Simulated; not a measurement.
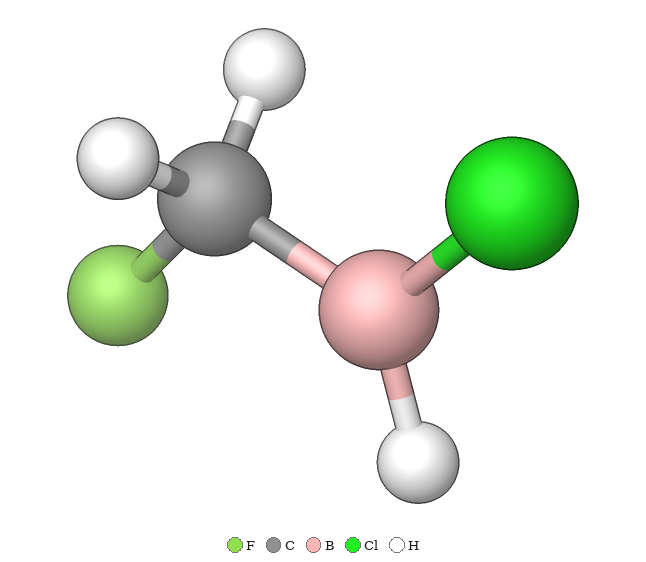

A ball-and-stick model of a molecule.

Computed geometry: PBE0-D4/def2-TZVP optimisation. No frequency run is at hand to confirm it as a minimum.

**Which formula does it have?**

CH3BClF, 7 atoms: 1 carbon, 3 hydrogen, 1 boron, 1 chlorine and 1 fluorine.

**Give the symmetry (Schoenflies symbol).**

Cs.

**How many sets of symmetry-equivalent atoms are there?**

6: 1 F, 1 C, 1 B, 1 Cl, 2 H, 1 H.

Time and hardware: the PBE0-D4/def2-TZVP run behind this (7 atoms in its input) took 18 s (wall time) on 2 threads of Arm Neoverse V2. The host was shared, so the time is rough. The program was a development build.
